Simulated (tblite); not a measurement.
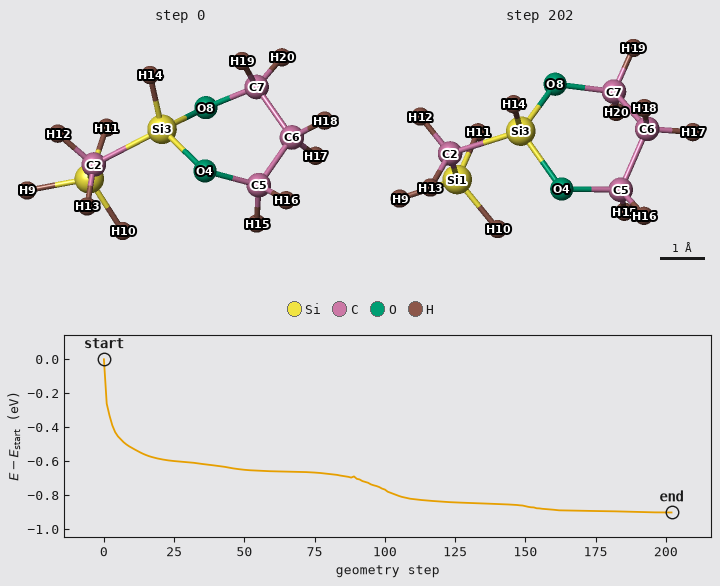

First and last geometry of a relaxation of C4H12O2Si2, with the history of the run. Style: ball-and-stick. Shown at a tilt.

The calculation used tblite 0.8.0, GFN2-xTB geometry optimisation, gas phase. 

### Read the history and describe the run.

It converged. The atom that moves furthest after the best rigid fit is H20 (1.50 Å). By element the largest moves are H 1.50 Å, O 0.92 Å, Si 0.35 Å, C 0.34 Å. Some distances before and after: Si3–O8 1.721 → 1.634 Å, Si3–O4 1.711 → 1.633 Å, C2–Si3 1.833 → 1.885 Å, C5–C6 1.479 → 1.523 Å. Bond angles that change, for instance: Si3–O8–C7 103.3° → 121.7°, Si3–O4–C5 114.0° → 122.3°, C2–Si3–O4 114.4° → 108.6°. Among other motions, torsion angles change about C6–C7 by about 105°, C7–O8 by about 100°, C2–Si3 by about 45°. The energy falls by 0.901 eV in 202 geometry steps.

Timing: the GFN2-xTB geometry optimisation behind this (20 atoms in its input) needed 2 s of wall time on one thread of Arm Neoverse V1, with a peak memory of 0.18 GiB. The host was shared with other jobs.
